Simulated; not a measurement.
# Simulated scanning tunnelling microscopy of two layers of 1T-PtSSe

Constant-current images of two layers of 1T-PtSSe, simulated with LDA, 18 × 18 k-points in the plane, at a sample bias of −3 V and +3 V. Heights count from the topmost atom.

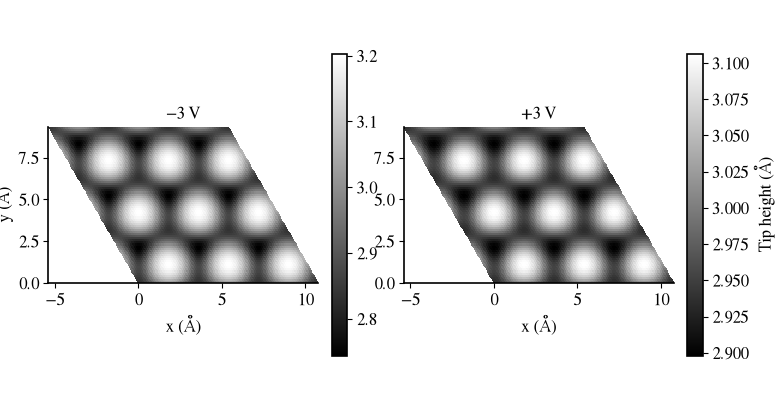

At −3 V, where electrons tunnel out of filled states of the sample, the tip stands highest over an S atom of the outermost layer, and its height varies by 0.46 Å. At +3 V, where electrons tunnel into empty states of the sample, the tip stands highest over an S atom of the outermost layer, and its height varies by 0.21 Å. Both polarities show the maximum at the same kind of site. The images rest on the density of states at the tip's centre (Tersoff–Hamann), without a real tip's shape or forces. The sheet is a model: the run doesn't tell whether it can be made.

Measured cost: 17 s on 4 threads of Arm Neoverse V2, shared host (SCF and DOS, LDA, PtSeS, 6 atoms, k-mesh 18×18×1, cutoff 420 eV).
